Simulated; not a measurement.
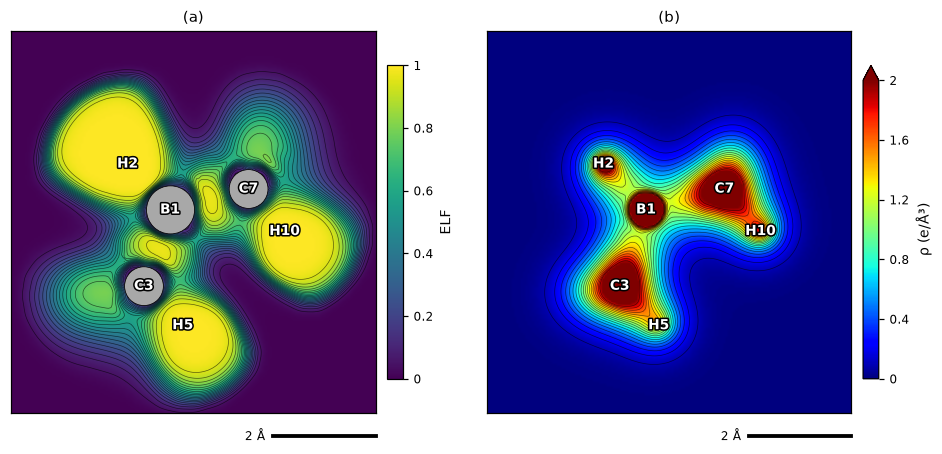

*C$_{2}$H$_{7}$B. (a) electron localisation function; (b) electron density on the plane of atoms C3, B1 and C7. Grey discs cover the atomic cores in the ELF map.*

Computed with RKS PBE-D4/6-31G*.

Input

```
crystal:
  periodic: [false, false, false]
  atoms:
    - { symbol: B, position_ang: [0.0, 0.0, 0.0] }
    - { symbol: H, position_ang: [0.0, 0.0, 1.19] }
    - { symbol: C, position_ang: [1.3856, 0.0, -0.8] }
    - { symbol: H, position_ang: [1.7152, -1.0462, -0.9702] }
    - { symbol: H, position_ang: [1.2491, 0.508, -1.7774] }
    - { symbol: H, position_ang: [2.1552, 0.5381, -0.2082] }
    - { symbol: C, position_ang: [-1.3856, 0.0, -0.8] }
    - { symbol: H, position_ang: [-1.9458, -0.9305, -0.5708] }
    - { symbol: H, position_ang: [-1.9898, 0.8797, -0.4946] }
    - { symbol: H, position_ang: [-1.1839, 0.0508, -1.8903] }
basis:
  gaussian: { orbitals: "6-31G*" }
hamiltonian:
  xc: pbe
  dispersion: d4
relax:
  f_tol: 0.02
  max_steps: 40
output:
  orbitals: {}
```

Launched as:

```sh
dft run input.yaml --threads 1 --pin off --max-ram 2048MiB --backend cpu --events-out ev --progress --plain --runs-dir out
```

The fields are those of the run's last geometry, not of the input's.

Read the bonding off the picture.

The plane passes through B, H and C nuclei.
C–B (1.57 Å): the density is about 1.4 e/Å³ at the midpoint; the ELF peaks at about 1 between the atoms, as expected for a shared electron pair.
C–H (1.10 Å): ρ is about 1.9 e/Å³ halfway; the ELF climbs to about 1 towards the hydrogen, as it does in any bond to H; an ordinary covalent bond to hydrogen.
B–H (1.22 Å): ρ is about 1.2 e/Å³ halfway; the ELF climbs to about 1 towards the hydrogen; a covalent bond by its length.

Timing: the PBE-D4/6-31G* relaxation behind this (10 atoms in its input) took 15 s of wall time on one thread of Arm Neoverse V2, with a peak memory of 0.1 GiB. The host was shared, and the program was a development build.
